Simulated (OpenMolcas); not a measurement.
**One shape, several levels: CH3FSn (SMILES [CH3][Sn][F])**

We compute a comparison of 5 runs (HF/3-21G, HF/ANO-RCC-VDZP, PBE/def2-SVP, PBE0/def2-SVP, MP2/def2-SVPD) of CH3FSn. 

Program for the calculation: OpenMolcas 26.06.

8 further runs of the same task are left out: 1 that didn't finish, 7 set aside as unsound or not needed.

## Step 1: The structure to begin with

The species is CH3FSn (6 atoms), meant as a singlet with charge 0. SMILES: `[CH3][Sn][F]`. The coordinates come from a PBE0-D4/def2-TZVP relaxation.

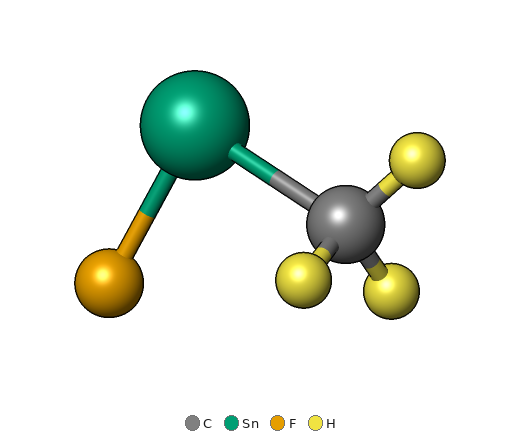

Viewed from a chosen angle; carbon grey, tin teal, fluorine amber, hydrogen yellow.

## Step 2: Energy and gradient at HF/3-21G (run 1)

Input file mol.inp:

```
* CH3FSn Hartree-Fock

&gateway
  baslib
  $CurrDir
  coord
  6
  bohr
  C     -0.73661524     0.79595264    -0.53460352
  Sn     0.48584859    -1.17257506     2.86028946
  F      3.06437988    -3.08800146     1.04709725
  H     -1.29427342    -0.60055496    -1.95378784
  H      0.86568354     1.85079777    -1.30750151
  H     -2.30546587     2.09324963    -0.19879919
  basis
  3-21G
  group
  NoSym

&seward

&scf
  thresholds
  1e-10 1e-07 1e-07 1e-05
  prorbitals
  1

&alaska
```

The basis set 3-21G is read from a file made from the Basis Set Exchange's data (not shown).

Command:

```
export MOLCAS_MEM=1860
pymolcas mol.inp > mol.log
```

Log:

```text
--- Start Module: gateway ---
[...]
--- Stop Module: gateway /rc=_RC_ALL_IS_WELL_ ---
[...]
      Basis functions           55
[...]
--- Start Module: scf ---
[...]
       Convergence after  14 Iterations
[...]
::    Total SCF energy                              -6134.6139536551
[...]
      Total spin, S                                     0.0000000000
[...]
      Total electronic charge=   68.000000
      Total            charge=   -0.000000
[...]
      Dipole Moment (debye):
      Origin of the operator (angstrom)=    0.3606   -0.6406    1.2134
                   X= -1.8134E+00               Y=  1.4523E+00               Z=  8.5581E-01           Total=  2.4759E+00
      Quadrupole Moment (debye*angstrom):
[...]
--- Stop Module: scf /rc=_RC_ALL_IS_WELL_ ---
--- Start Module: alaska ---
[...]
 *              Molecular gradients               *
 **************************************************
  Irreducible representation: a
 ------------------------------------------------------------------------------------------
                              X                       Y                       Z
 ------------------------------------------------------------------------------------------
  C1                5.05282901261062E-04   -1.39383490092371E-03    3.41494402886156E-03
  SN2              -1.57606661596184E-02    1.30799966173614E-02    5.75401746239379E-03
  F3                1.47856193844937E-02   -1.08900228459134E-02   -1.08118534029487E-02
  H4               -2.64119870520663E-04   -5.00165223264526E-03   -7.62633989452421E-04
  H5                4.88340036238899E-03    9.29404284273350E-04    7.87728057623394E-04
  H6               -4.14951661795371E-03    3.27610907780285E-03    1.61779784364179E-03
 ------------------------------------------------------------------------------------------
[...]
```

It took 3.3 s on 1 thread of Arm Neoverse V2, shared host; peak memory 0.39 GiB.

## Step 3: A single-point energy at HF/ANO-RCC-VDZP (BSS, Cholesky decomposition, PCM dichloroethane) (run 2)

Input file calc.inp:

```
&GATEWAY
 XBAS
 C.ANO-RCC-VDZP
 Sn.ANO-RCC-VDZP
 F.ANO-RCC-VDZP
 H.ANO-RCC-VDZP
 End of Basis
 ZMAT
 C1
 Sn2 1 2.175093
 F3 2 1.951893 1 92.90035
 H4 1 1.094169 2 108.88366 3 56.90602
 H5 1 1.094442 4 107.27286 2 117.60123
 H6 1 1.091829 4 109.34759 5 118.33254
 End of ZMAT
 RBSS
 RF-INPUT
 PCM-Model
 Solvent=dichloroethane
 End of RF-Input

&SEWARD
 MEDIUM
 EXPERT

&SCF
 PRORBITALS=1 2
```

Command:

```
export MOLCAS_MEM=1860
pymolcas calc.inp > calc.log
```

Log:

```text
--- Start Module: gateway ---
[...]
--- Stop Module: gateway /rc=_RC_ALL_IS_WELL_ ---
--- Start Module: seward ---
[...]
 ###    WARNING:  EXPERT option is ON!                                       ###
 ###############################################################################
               SEWARD will generate:
[...]
      Basis functions           86
--- Stop Module: seward /rc=_RC_ALL_IS_WELL_ ---
[...]
--- Start Module: scf ---
[...]
       Convergence after  11 Iterations
[...]
::    Total SCF energy                              -6313.1404528981
[...]
      Total spin, S                                     0.0000000000
[...]
      Total electronic charge=   68.000000
      Total            charge=   -0.000000
[...]
      Dipole Moment (debye):
      Origin of the operator (angstrom)=    0.2412    0.0000    1.9675
                   X= -4.0632E+00               Y=  5.5539E-04               Z= -7.6640E-01           Total=  4.1349E+00
      Quadrupole Moment (debye*angstrom):
[...]
--- Stop Module: scf /rc=_RC_ALL_IS_WELL_ ---
[...]
```

Run time: 36 s. Hardware: 1 thread of Arm Neoverse V2, shared host; peak memory 0.23 GiB.

Runs 3 to 4 aren't shown in full; the table further down has their settings and results.

## Step 4: The energy at MP2/def2-SVPD (core potential) (run 5)

Input file mol.input:

```
&GATEWAY
BasLib
$CurrDir
Coord
6
angstrom
C       -0.389800       0.421200      -0.282900
Sn       0.257100      -0.620500       1.513600
F        1.621600      -1.634100       0.554100
H       -0.684900      -0.317800      -1.033900
H        0.458100       0.979400      -0.691900
H       -1.220000       1.107700      -0.105200
Basis
def2-SVPD
Group
NoSym
&SEWARD
&SCF
PrOrbitals
1 2
&MBPT2
Frozen
6
```

The basis set def2-SVPD is read from a file made from the Basis Set Exchange's data (not shown).

Command:

```
export MOLCAS_MEM=1860
pymolcas mol.input > mol.log
```

Log:

```text
--- Start Module: gateway ---
[...]
--- Stop Module: gateway /rc=_RC_ALL_IS_WELL_ ---
[...]
      Basis functions           99
[...]
--- Start Module: scf ---
[...]
       Convergence after  11 Iterations
[...]
::    Total SCF energy                               -352.3255632464
[...]
      Total spin, S                                     0.0000000000
[...]
      Total electronic charge=   40.000000
      Total            charge=   -0.000000
[...]
      Dipole Moment (debye):
      Origin of the operator (angstrom)=    0.3606   -0.6406    1.2134
                   X= -2.2542E+00               Y=  1.8166E+00               Z=  1.0142E+00           Total=  3.0676E+00
      Quadrupole Moment (debye*angstrom):
[...]
--- Stop Module: scf /rc=_RC_ALL_IS_WELL_ ---
[...]
--- Start Module: mbpt2 ---
[...]
WARNING!
Default frozen orbitals as non valence orbitals is overwritten by user input.
Default values:   2
[...]
       Reference weight ( Cref**2 )         =        0.87002
::    Total MBPT2 energy                             -352.7806527183
[...]
      Total MBPT2 calculations                           0.39      0.45
--- Stop Module: mbpt2 /rc=_RC_ALL_IS_WELL_ ---
[...]
```

Wall time 8.1 s (1 thread of Arm Neoverse V2, shared host); peak memory 0.55 GiB.

## Step 5: Overview of the runs

```csv
run,level,integral approximation,task,energy (Eh),dipole moment (D) of the reference,HOMO energy (eV),LUMO energy (eV),wall time
1,HF/3-21G,none,gradient,-6134.613954,2.48,-8.57,0.43,3.3 s
2,"HF/ANO-RCC-VDZP (BSS, Cholesky decomposition, PCM dichloroethane)",CD medium,energy,-6313.140453,4.13,-8.87,0.51,36 s
3,PBE/def2-SVP (core potential),none,gradient,-353.809090,2.27,-5.43,-3.09,20 s
4,PBE0/def2-SVP (core potential),none,gradient,-353.822621,2.56,-6.55,-2.41,20 s
5,MP2/def2-SVPD (core potential),none,energy,-352.780653,3.07,-8.96,0.20,8.1 s
```

## Step 6: Results

| quantity | value |
| --- | --- |
| run 5: total energy | -352.78065 Eh |
| run 5: dipole moment (mean-field density) | 3.07 D |
| run 5: HOMO energy (Hartree–Fock orbitals) | -8.96 eV |
| run 5: LUMO energy (Hartree–Fock orbitals) | 0.20 eV |
| run 5: HOMO–LUMO gap (Hartree–Fock orbitals) | 9.16 eV |
| run 5: correlation energy (6 core orbitals frozen) | -455.1 mEh |

What this shows: Over runs 1, 2, 3, 4 the dipole moment (its size) runs from 2.27 D (PBE/def2-SVP) to 4.13 D (HF/ANO-RCC-VDZP). The two ends differ in method and basis and solvent and Hamiltonian and core potential. Over runs 1, 2, 3, 4 the HOMO–LUMO gap runs from 2.35 eV (PBE/def2-SVP) to 9.37 eV (HF/ANO-RCC-VDZP). Totals of different functionals can't be ranked against each other. Some runs of one species differ in core potentials or relativity; totals across that change don't compare. In run 1 relativity is left out where basis or elements ask for it. All runs together took 87 s, the longest 36 s.
